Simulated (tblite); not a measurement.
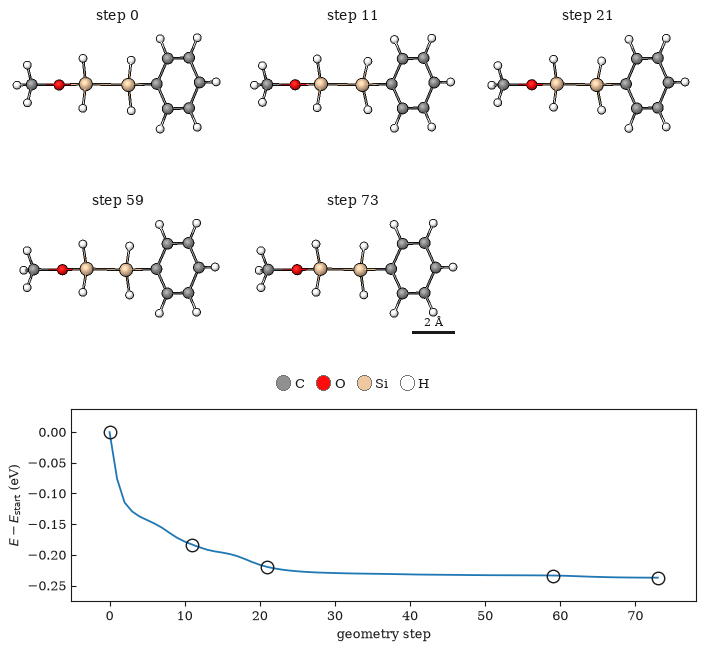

Frames of a relaxation of C₇H₁₂OSi₂, marked on the history of the run. A ball-and-stick model, seen at a tilt.

All numbers below come from tblite 0.8.0, GFN2-xTB geometry optimisation, gas phase. 

What happens along the run?

Answer. Over 73 geometry steps the energy falls by 0.237 eV. The atom that moves furthest after the best rigid fit is an H atom (0.48 Å). By element the largest moves are H 0.48 Å, Si 0.30 Å, O 0.26 Å, C 0.20 Å. Near-neighbour distances that change, for instance: O–Si 1.687 → 1.626 Å, Si–Si 2.328 → 2.299 Å, C–O 1.417 → 1.393 Å, C–C 1.405 → 1.383 Å. Among the angles between lasting bonds that change: C–O–Si 117.2° → 128.4°, O–Si–Si 110.4° → 99.9°, Si–Si–H 110.9° → 117.0°. From step 0 to 11: an H atom moves most (0.13 Å), energy −0.183 eV. From step 11 to 21: an H atom moves most (0.16 Å), energy −0.036 eV. From step 21 to 59: an H atom moves most (0.13 Å), energy −0.014 eV. From step 59 to 73: an H atom moves most (0.17 Å), energy −0.004 eV.

Cost: the GFN2-xTB geometry optimisation behind this (22 atoms in its input) took 1.4 s of wall time on one thread of Arm Neoverse N1, with a peak memory of 0.18 GiB. The host was shared, so the time is rough.
